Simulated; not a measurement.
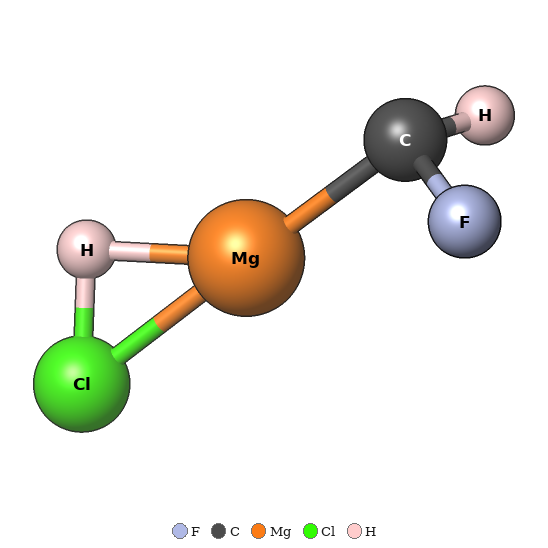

Starting geometry of the run.

Input:

```yaml
crystal:
  periodic: [false, false, false]
  atoms:
    - {symbol: F, position_ang: [-0.842278, 1.492096, 0.374006]}
    - {symbol: C, position_ang: [0.329754, 0.695726, 0.368465]}
    - {symbol: Mg, position_ang: [-0.286072, -1.105671, -0.521358]}
    - {symbol: Cl, position_ang: [-0.967100, -2.963625, -1.452014]}
    - {symbol: H, position_ang: [0.246949, -2.404629, -1.514835]}
    - {symbol: H, position_ang: [0.670438, 0.622611, 1.406694]}
basis:
  gaussian: {orbitals: def2-SVP}
hamiltonian: {xc: pbe, dispersion: d4}
relax: {f_tol: 0.03, max_steps: 250}
```

Command:

```sh
dft run in.yaml --threads 2 --pin off --events-out ev --progress --plain --max-ram 4352MiB
```

What the program printed (its end):

```
mean field -21733.62794326 eV, -798.6960953327 hartree, gradient 1.4e-5 eV, S^2 0.000000; 1 other end points of the search recorded, 0 dependent functions left out
the calculation of the forces begins
reference -21733.62799322 eV, -798.6960971687 hartree; 23, 23 occupied and 51, 51 virtual orbitals, 796 factors
Total energy: -21733.70983813 eV, -798.6991049135 hartree
Atom 0 at    -1.004293     0.158365     0.310257 Å, force    -0.002243     0.000180    -0.002081 eV/Å
Atom 1 at     0.391732    -0.421614     0.555901 Å, force     0.007549    -0.015116    -0.022663 eV/Å
Atom 2 at    -0.384098    -1.097352    -1.243919 Å, force    -0.010172     0.015800     0.015910 eV/Å
Atom 3 at    -1.223236    -1.810237    -3.166457 Å, force     0.005242    -0.005482    -0.003441 eV/Å
Atom 4 at     0.318248    -0.951576     1.526326 Å, force    -0.004872    -0.007393     0.012337 eV/Å
Atom 5 at     1.053339     0.458923     0.678849 Å, force     0.004496     0.012011    -0.000062 eV/Å
Dipole moment:     0.323067     0.100318     0.450155 e Å
```

Time and hardware: the run behind this (6 atoms in its input) took 61 s on 2 threads of Arm Neoverse V2. The host was shared, so the time is rough. The program was a development build.
